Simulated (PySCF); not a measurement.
**Geometry relaxation, with input and output: C6H18InSb (part 2 of 2)**

The same run, continued: C6H18InSb (In(SbMe3)Me3); PBE0-D3(BJ)/def2-SVP geometry optimisation, gas phase (PySCF 2.14.0). It belongs to a series of runs on one base structure; here: donor: NH3 to SbMe3.

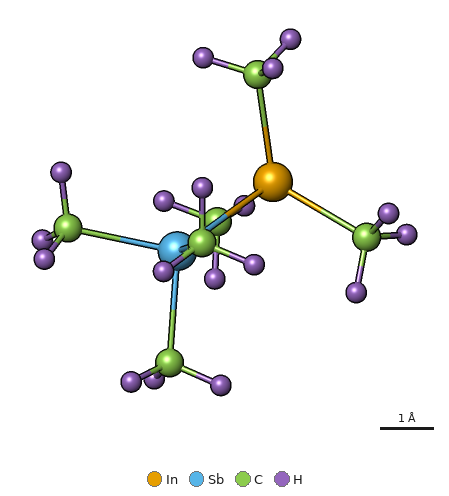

The geometry at step 21 of the log (ball-and-stick view, seen at a tilt).

**Trajectory as extended XYZ, continued**
```
26
Properties=species:S:1:pos:R:3:forces:R:3 step=15 energy=-18214.69062
In   -0.0257    0.0319   -1.9270   -0.0286   0.0145  -0.0229
Sb   -0.1831   -0.0377    1.1198    0.0186   0.0093  -0.0165
C     1.0563    1.4785    2.0138    0.0001   0.0163   0.0076
C    -1.8780    0.1512    2.4352   -0.0355  -0.0057   0.0358
C     0.7286   -1.7450    2.0627   -0.0067  -0.0053  -0.0098
H     1.1435    1.3118    3.0967   -0.0065   0.0012   0.0005
H     0.6124    2.4666    1.8268    0.0060  -0.0041   0.0031
H     2.0543    1.4483    1.5544   -0.0047  -0.0108  -0.0086
H    -2.4030    1.0940    2.2269    0.0104   0.0040  -0.0034
H    -2.5723   -0.6830    2.2611    0.0081  -0.0019  -0.0072
H    -1.5477    0.1385    3.4841    0.0080   0.0034  -0.0185
H     0.0707   -2.6175    1.9446    0.0091  -0.0056   0.0052
H     1.6898   -1.9594    1.5745   -0.0028   0.0067   0.0047
H     0.8933   -1.5479    3.1313   -0.0066  -0.0007   0.0031
C     2.1659   -0.0984   -1.8693   -0.0040  -0.0481   0.0313
H     2.5243   -0.6970   -2.7220   -0.0032   0.0207  -0.0015
H     2.5183   -0.6002   -0.9529    0.0095   0.0036  -0.0140
H     2.6372    0.8944   -1.9198   -0.0094   0.0097   0.0046
C    -0.9692    1.9801   -2.2398    0.0253   0.0049  -0.0165
H    -1.0345    2.1755   -3.3225   -0.0059   0.0139   0.0047
H    -0.3877    2.7975   -1.7867   -0.0014  -0.0062   0.0072
H    -1.9922    2.0072   -1.8344    0.0030  -0.0107   0.0030
C    -1.1613   -1.7582   -2.4559    0.0304  -0.0105  -0.0689
H    -2.2277   -1.6581   -2.2044    0.0021   0.0046   0.0178
H    -0.7667   -2.6681   -1.9794    0.0069   0.0098   0.0278
H    -1.0870   -1.8990   -3.5478   -0.0225  -0.0131   0.0313
26
Properties=species:S:1:pos:R:3:forces:R:3 step=16 energy=-18214.69358
In   -0.0096    0.0127   -1.9343   -0.0384   0.0257  -0.0267
Sb   -0.1416   -0.0162    1.1117    0.0393   0.0033  -0.0032
C     1.0838    1.4881    2.0445   -0.0316   0.0276  -0.0023
C    -1.8779    0.1916    2.3676   -0.0402  -0.0017   0.0395
C     0.7280   -1.7205    2.0983   -0.0186  -0.0200  -0.0080
H     1.0951    1.3461    3.1344    0.0060   0.0012   0.0020
H     0.6823    2.4832    1.8059    0.0102  -0.0023   0.0076
H     2.1071    1.4167    1.6501   -0.0003  -0.0088  -0.0027
H    -2.3920    1.1344    2.1335    0.0107   0.0030  -0.0024
H    -2.5699   -0.6413    2.1786    0.0101  -0.0019  -0.0077
H    -1.5817    0.1875    3.4268    0.0048   0.0026  -0.0231
H     0.1204   -2.6116    1.8865    0.0089  -0.0068   0.0116
H     1.7440   -1.8867    1.7132   -0.0056   0.0090  -0.0061
H     0.7685   -1.5501    3.1833   -0.0012  -0.0013   0.0008
C     2.1791   -0.1333   -1.9307    0.0004  -0.0708   0.0305
H     2.5198   -0.6751   -2.8277   -0.0098   0.0307  -0.0054
H     2.5375   -0.7029   -1.0573    0.0105   0.0138  -0.0135
H     2.6589    0.8565   -1.9197   -0.0059   0.0100   0.0047
C    -0.9694    1.9539   -2.2472    0.0241   0.0036  -0.0074
H    -1.0251    2.1576   -3.3289   -0.0070   0.0137   0.0018
H    -0.4088    2.7782   -1.7802    0.0060  -0.0097   0.0039
H    -1.9974    1.9598   -1.8534    0.0024  -0.0062  -0.0016
C    -1.1907   -1.7688   -2.3906    0.0447  -0.0347  -0.0741
H    -2.2455   -1.6403   -2.1048    0.0022  -0.0001   0.0167
H    -0.7985   -2.6775   -1.9089    0.0010   0.0217   0.0284
H    -1.1576   -1.9359   -3.4809   -0.0227  -0.0018   0.0368
26
Properties=species:S:1:pos:R:3:forces:R:3 step=18 energy=-18214.69791
In    0.0041   -0.0142   -1.9630   -0.0110   0.0214  -0.0096
Sb   -0.0942    0.0211    1.0918    0.0179   0.0067   0.0089
C     1.0928    1.5142    2.0926   -0.0255   0.0012  -0.0117
C    -1.8859    0.2383    2.2677    0.0018   0.0017  -0.0022
C     0.7244   -1.6886    2.1146   -0.0210  -0.0104   0.0147
H     1.0056    1.3975    3.1820    0.0137  -0.0005   0.0031
H     0.7491    2.5160    1.7999    0.0003   0.0012   0.0020
H     2.1424    1.3968    1.7888    0.0045   0.0081   0.0066
H    -2.3841    1.1816    2.0036   -0.0020  -0.0006   0.0014
H    -2.5695   -0.5949    2.0530   -0.0001  -0.0011   0.0009
H    -1.6322    0.2423    3.3373   -0.0075  -0.0052  -0.0006
H     0.2072   -2.6007    1.7856   -0.0028   0.0024   0.0009
H     1.7919   -1.7796    1.8695    0.0006   0.0001  -0.0122
H     0.6058   -1.5698    3.2009    0.0100  -0.0008  -0.0005
C     2.1876   -0.1865   -2.0108    0.0049  -0.0321   0.0005
H     2.5114   -0.6321   -2.9648   -0.0058   0.0184  -0.0101
H     2.5530   -0.8442   -1.2059    0.0023   0.0017  -0.0040
H     2.6743    0.7948   -1.9075    0.0013   0.0022   0.0054
C    -0.9407    1.9338   -2.2766   -0.0086  -0.0046   0.0049
H    -0.9847    2.1641   -3.3531    0.0027  -0.0014  -0.0030
H    -0.3861    2.7463   -1.7827    0.0110  -0.0067  -0.0006
H    -1.9728    1.9300   -1.8933   -0.0006   0.0113  -0.0067
C    -1.2194   -1.8010   -2.2652    0.0151  -0.0216   0.0103
H    -2.2500   -1.6347   -1.9161   -0.0013  -0.0083  -0.0007
H    -0.8068   -2.6765   -1.7403    0.0001   0.0083   0.0018
H    -1.2646   -2.0480   -3.3382    0.0001   0.0085   0.0003
26
Properties=species:S:1:pos:R:3:forces:R:3 step=20 energy=-18214.69980
In   -0.0019   -0.0175   -1.9706    0.0157  -0.0028   0.0119
Sb   -0.0875    0.0345    1.0937   -0.0162   0.0114   0.0010
C     1.0724    1.5309    2.1208    0.0138  -0.0105   0.0056
C    -1.8979    0.2352    2.2459    0.0187   0.0031  -0.0234
C     0.7219   -1.6846    2.1082    0.0101   0.0080   0.0043
H     0.9753    1.4078    3.2088   -0.0025  -0.0025  -0.0016
H     0.7242    2.5315    1.8297   -0.0074   0.0024   0.0005
H     2.1277    1.4262    1.8317   -0.0011   0.0074  -0.0024
H    -2.3956    1.1779    1.9791   -0.0082  -0.0016   0.0016
H    -2.5734   -0.6003    2.0155   -0.0042  -0.0003   0.0030
H    -1.6606    0.2351    3.3189   -0.0032  -0.0090   0.0099
H     0.2126   -2.5941    1.7606   -0.0094   0.0029  -0.0002
H     1.7919   -1.7664    1.8698   -0.0011  -0.0112  -0.0019
H     0.5945   -1.5822    3.1951    0.0034   0.0048  -0.0006
C     2.1810   -0.1962   -2.0434   -0.0029   0.0246  -0.0137
H     2.4910   -0.6030   -3.0190    0.0039  -0.0028  -0.0045
H     2.5606   -0.8781   -1.2664   -0.0050  -0.0157  -0.0049
H     2.6661    0.7834   -1.9149    0.0036  -0.0064   0.0086
C    -0.9133    1.9429   -2.2961   -0.0125  -0.0019  -0.0023
H    -0.9493    2.1728   -3.3730    0.0056  -0.0067  -0.0013
H    -0.3331    2.7383   -1.8036   -0.0006   0.0028  -0.0013
H    -1.9451    1.9711   -1.9136    0.0008   0.0058   0.0000
C    -1.2128   -1.8224   -2.2139   -0.0134   0.0143   0.0502
H    -2.2378   -1.6639   -1.8449   -0.0010  -0.0047  -0.0073
H    -0.7738   -2.6736   -1.6710    0.0035  -0.0094  -0.0142
H    -1.2784   -2.0990   -3.2777    0.0099  -0.0020  -0.0170
26
Properties=species:S:1:pos:R:3:forces:R:3 step=21 energy=-18214.70080
In   -0.0008   -0.0208   -1.9669    0.0172  -0.0088   0.0155
Sb   -0.0737    0.0482    1.0985   -0.0109   0.0107  -0.0016
C     1.0594    1.5443    2.1554    0.0233  -0.0017   0.0100
C    -1.9054    0.2354    2.2182    0.0094   0.0046  -0.0184
C     0.7224   -1.6773    2.1128    0.0203   0.0075  -0.0087
H     0.9446    1.4150    3.2410   -0.0088  -0.0047  -0.0034
H     0.7092    2.5442    1.8636   -0.0074   0.0013   0.0032
H     2.1210    1.4504    1.8860   -0.0042   0.0022  -0.0080
H    -2.4025    1.1770    1.9462   -0.0063  -0.0019   0.0004
H    -2.5729   -0.6018    1.9710   -0.0022  -0.0003   0.0026
H    -1.6898    0.2317    3.2958    0.0014  -0.0106   0.0070
H     0.2214   -2.5837    1.7454   -0.0112   0.0016   0.0059
H     1.7962   -1.7544    1.8903   -0.0036  -0.0108   0.0027
H     0.5774   -1.5876    3.1985   -0.0006   0.0070   0.0003
C     2.1791   -0.2084   -2.0834   -0.0082   0.0327  -0.0147
H     2.4665   -0.5766   -3.0811    0.0066  -0.0072  -0.0001
H     2.5698   -0.9222   -1.3416   -0.0056  -0.0162  -0.0049
H     2.6720    0.7633   -1.9276    0.0043  -0.0078   0.0100
C    -0.8965    1.9442   -2.3064   -0.0011   0.0008  -0.0108
H    -0.9249    2.1643   -3.3857    0.0013  -0.0042   0.0008
H    -0.3025    2.7338   -1.8209   -0.0076   0.0067  -0.0010
H    -1.9284    1.9948   -1.9269    0.0007  -0.0036   0.0048
C    -1.2095   -1.8329   -2.1695   -0.0170   0.0202   0.0404
H    -2.2304   -1.6801   -1.7870   -0.0003  -0.0004  -0.0056
H    -0.7548   -2.6753   -1.6259    0.0031  -0.0117  -0.0131
H    -1.2884   -2.1196   -3.2299    0.0076  -0.0053  -0.0132
26
Properties=species:S:1:pos:R:3:forces:R:3 step=23 energy=-18214.70275
In    0.0098   -0.0252   -1.9544    0.0069  -0.0037   0.0041
Sb   -0.0330    0.0821    1.1052    0.0187   0.0060   0.0019
C     1.0410    1.5736    2.2294    0.0009   0.0132   0.0044
C    -1.9092    0.2371    2.1510   -0.0188   0.0064   0.0010
C     0.7322   -1.6528    2.1270    0.0058  -0.0021  -0.0143
H     0.8838    1.4218    3.3068   -0.0002  -0.0050  -0.0014
H     0.6852    2.5732    1.9429   -0.0007  -0.0026   0.0049
H     2.1137    1.5022    2.0009   -0.0022  -0.0041  -0.0076
H    -2.4073    1.1757    1.8700    0.0031  -0.0005  -0.0006
H    -2.5574   -0.6038    1.8671    0.0064  -0.0021   0.0000
H    -1.7397    0.2225    3.2371    0.0054  -0.0090  -0.0048
H     0.2432   -2.5530    1.7291   -0.0059  -0.0006   0.0113
H     1.8134   -1.7300    1.9439   -0.0035  -0.0021  -0.0002
H     0.5458   -1.5765    3.2074    0.0016   0.0057   0.0019
C     2.1771   -0.2455   -2.1684   -0.0055   0.0030  -0.0028
H     2.4160   -0.5287   -3.2063    0.0032   0.0028   0.0034
H     2.5723   -1.0356   -1.5112   -0.0027  -0.0029  -0.0010
H     2.7050    0.6942   -1.9459    0.0021  -0.0029   0.0066
C    -0.8762    1.9387   -2.3252    0.0164   0.0028  -0.0154
H    -0.8994    2.1326   -3.4097   -0.0084   0.0034   0.0024
H    -0.2718    2.7323   -1.8593   -0.0090   0.0045  -0.0013
H    -1.9072    2.0127   -1.9478   -0.0020  -0.0150   0.0067
C    -1.2092   -1.8393   -2.0768   -0.0028   0.0010  -0.0139
H    -2.2199   -1.6886   -1.6677   -0.0001   0.0054   0.0036
H    -0.7330   -2.6761   -1.5428   -0.0026  -0.0002   0.0034
H    -1.3164   -2.1376   -3.1324   -0.0061  -0.0013   0.0076
26
Properties=species:S:1:pos:R:3:forces:R:3 step=25 energy=-18214.70452
In    0.0205   -0.0203   -1.9516    0.0045  -0.0046  -0.0082
Sb    0.0069    0.1225    1.1012    0.0260   0.0061   0.0050
C     1.0263    1.6071    2.2858   -0.0215  -0.0023  -0.0057
C    -1.8985    0.2243    2.0992   -0.0180   0.0015   0.0050
C     0.7620   -1.6199    2.1172   -0.0255  -0.0011   0.0117
H     0.8604    1.4084    3.3541    0.0131   0.0019   0.0035
H     0.6411    2.6050    2.0333    0.0038  -0.0016  -0.0005
H     2.1023    1.5760    2.0657    0.0027  -0.0002   0.0019
H    -2.4068    1.1599    1.8269    0.0061   0.0012   0.0011
H    -2.5230   -0.6214    1.7785    0.0070  -0.0014  -0.0015
H    -1.7566    0.1858    3.1888   -0.0001  -0.0032  -0.0064
H     0.2481   -2.5121    1.7327    0.0057  -0.0013  -0.0001
H     1.8392   -1.7214    1.9257    0.0025   0.0046  -0.0104
H     0.5857   -1.5315    3.1986    0.0107  -0.0026   0.0011
C     2.1742   -0.2921   -2.2176    0.0095  -0.0233   0.0107
H     2.3916   -0.5032   -3.2772   -0.0026   0.0138   0.0010
H     2.5419   -1.1480   -1.6301   -0.0002   0.0073   0.0016
H     2.7450    0.6032   -1.9287   -0.0055   0.0065  -0.0005
C    -0.8758    1.9313   -2.3568    0.0004  -0.0017  -0.0043
H    -0.9196    2.0979   -3.4451   -0.0067   0.0038   0.0000
H    -0.2757    2.7440   -1.9196    0.0021  -0.0028  -0.0018
H    -1.9014    2.0006   -1.9638   -0.0016  -0.0054   0.0004
C    -1.2194   -1.8262   -1.9919    0.0036  -0.0138  -0.0417
H    -2.2174   -1.6612   -1.5581    0.0009   0.0067   0.0090
H    -0.7334   -2.6584   -1.4590   -0.0058   0.0081   0.0141
H    -1.3591   -2.1444   -3.0383   -0.0112   0.0039   0.0151
26
Properties=species:S:1:pos:R:3:forces:R:3 step=26 energy=-18214.70513
In    0.0216   -0.0178   -1.9557    0.0064  -0.0098  -0.0093
Sb    0.0195    0.1400    1.0970    0.0123   0.0058   0.0039
C     1.0206    1.6213    2.3014   -0.0130  -0.0110  -0.0061
C    -1.8916    0.2131    2.0876   -0.0031   0.0000  -0.0002
C     0.7829   -1.6060    2.1002   -0.0248   0.0030   0.0200
H     0.8669    1.3991    3.3668    0.0101   0.0042   0.0030
H     0.6161    2.6167    2.0707    0.0023   0.0009  -0.0023
H     2.0954    1.6128    2.0728    0.0028   0.0026   0.0038
H    -2.4065    1.1478    1.8248    0.0026   0.0012   0.0015
H    -2.5058   -0.6344    1.7522    0.0027  -0.0001  -0.0007
H    -1.7539    0.1614    3.1770   -0.0033  -0.0026  -0.0018
H     0.2504   -2.4945    1.7325    0.0070  -0.0008  -0.0058
H     1.8541   -1.7195    1.8838    0.0037   0.0039  -0.0105
H     0.6330   -1.5111    3.1851    0.0103  -0.0051  -0.0003
C     2.1724   -0.3107   -2.2201    0.0114  -0.0164   0.0118
H     2.3936   -0.5004   -3.2829   -0.0029   0.0106  -0.0010
H     2.5241   -1.1841   -1.6490    0.0014   0.0061   0.0000
H     2.7539    0.5699   -1.9080   -0.0077   0.0074  -0.0019
C    -0.8801    1.9270   -2.3786   -0.0115  -0.0052   0.0018
H    -0.9387    2.0818   -3.4678   -0.0017   0.0001  -0.0013
H    -0.2820    2.7487   -1.9561    0.0058  -0.0034  -0.0015
H    -1.9018    1.9914   -1.9744   -0.0001   0.0040  -0.0021
C    -1.2309   -1.8165   -1.9588   -0.0012  -0.0082  -0.0243
H    -2.2220   -1.6363   -1.5150    0.0014   0.0052   0.0066
H    -0.7454   -2.6437   -1.4177   -0.0048   0.0050   0.0089
H    -1.3872   -2.1502   -2.9978   -0.0061   0.0026   0.0078
26
Properties=species:S:1:pos:R:3:forces:R:3 step=28 energy=-18214.70598
In    0.0150   -0.0238   -1.9624    0.0026  -0.0116  -0.0012
Sb    0.0291    0.1594    1.0933   -0.0123   0.0050  -0.0030
C     1.0166    1.6383    2.3112    0.0130  -0.0072   0.0005
C    -1.8815    0.1962    2.0882    0.0154   0.0042  -0.0028
C     0.8187   -1.5916    2.0665    0.0031   0.0053   0.0056
H     0.8862    1.3956    3.3754   -0.0037   0.0014  -0.0010
H     0.5895    2.6294    2.1040   -0.0019   0.0016  -0.0012
H     2.0880    1.6565    2.0671   -0.0007   0.0015  -0.0002
H    -2.4054    1.1298    1.8401   -0.0037  -0.0010   0.0000
H    -2.4855   -0.6528    1.7388   -0.0025   0.0010   0.0006
H    -1.7431    0.1293    3.1764   -0.0027  -0.0064   0.0040
H     0.2723   -2.4774    1.7133    0.0003   0.0008  -0.0035
H     1.8807   -1.7055    1.8075    0.0006  -0.0009   0.0002
H     0.7120   -1.5025    3.1568   -0.0003  -0.0016  -0.0007
C     2.1665   -0.3258   -2.2101    0.0004   0.0092   0.0057
H     2.4002   -0.4996   -3.2727    0.0001  -0.0025  -0.0023
H     2.5104   -1.2053   -1.6442    0.0046  -0.0014  -0.0034
H     2.7428    0.5520   -1.8804   -0.0039   0.0013  -0.0001
C    -0.8845    1.9144   -2.4169   -0.0125  -0.0056   0.0023
H    -0.9575    2.0498   -3.5078    0.0027  -0.0041  -0.0013
H    -0.2805    2.7426   -2.0163    0.0035  -0.0007  -0.0011
H    -1.9011    1.9860   -2.0010    0.0014   0.0095  -0.0013
C    -1.2616   -1.8059   -1.9119   -0.0065   0.0094   0.0184
H    -2.2414   -1.5921   -1.4571    0.0001   0.0002  -0.0024
H    -0.7848   -2.6247   -1.3506   -0.0005  -0.0052  -0.0053
H    -1.4424   -2.1663   -2.9372    0.0035  -0.0023  -0.0064
```

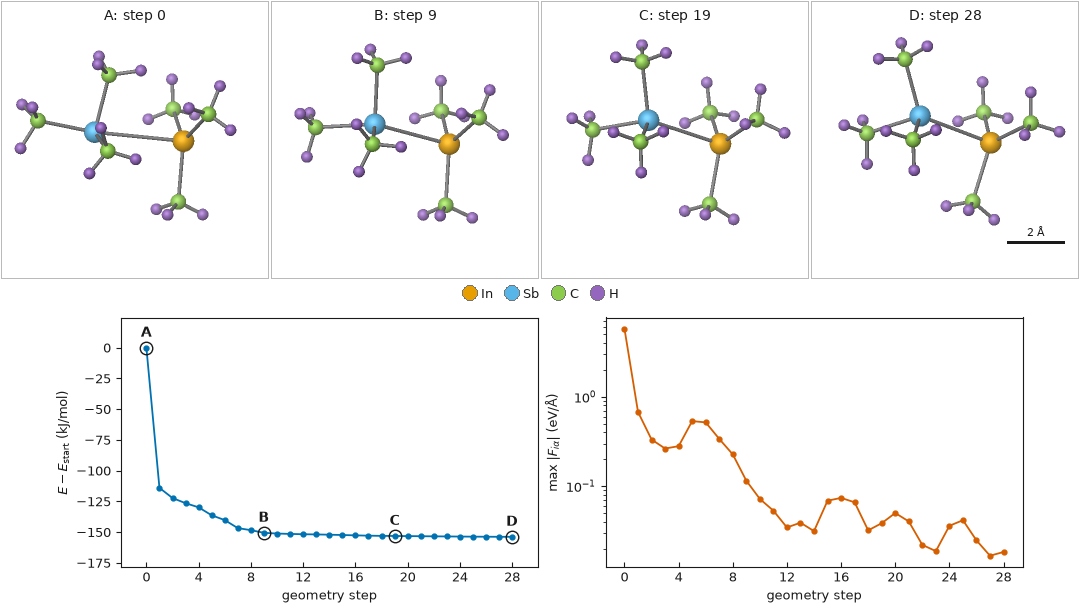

Frames of the relaxation (ball-and-stick view, seen at a tilt) above the curves, on which the letters mark them (steps are counted from 0).

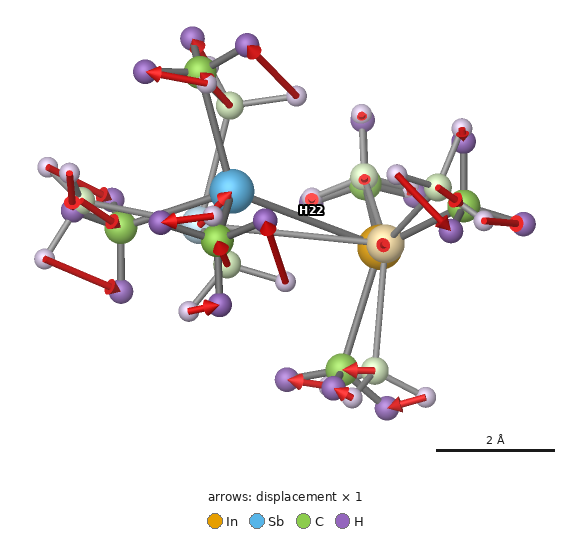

Start (faint) and end (solid) with the displacements as red arrows, at true length (ball-and-stick view, seen at a tilt). The two geometries are laid on each other by the best rigid fit. After 28 geometry steps the energy has fallen by 153.7 kJ/mol. The largest force component goes from 5.8 to 0.018 eV/Å. The largest move after the best rigid fit is that of H8, 1.76 Å. By element the largest moves are H 1.76 Å, C 1.09 Å, Sb 1.00 Å, In 0.31 Å. Among the contacts that change: In1–Sb2 3.232 → 3.061 Å, In1–C19 2.315 → 2.185 Å, C23–H25 1.194 → 1.101 Å, C23–H26 1.019 → 1.102 Å. Among the angles that change: In1–Sb2–C4 173.1° → 117.3°, In1–Sb2–C3 83.3° → 127.4°, In1–Sb2–C5 85.1° → 113.8°. (Atoms are counted from 1 in the order of the input.)

**Key numbers**

```csv
quantity,value
outcome,converged
total energy,−669.378104 hartree
dipole moment,3.86 D
point group,C1
hardware,"1 CPU thread, shared host"
wall time,20 min
peak memory,1.2 GiB
```

Hardware used: one thread of Arm Neoverse V2. The machine was shared with other jobs.
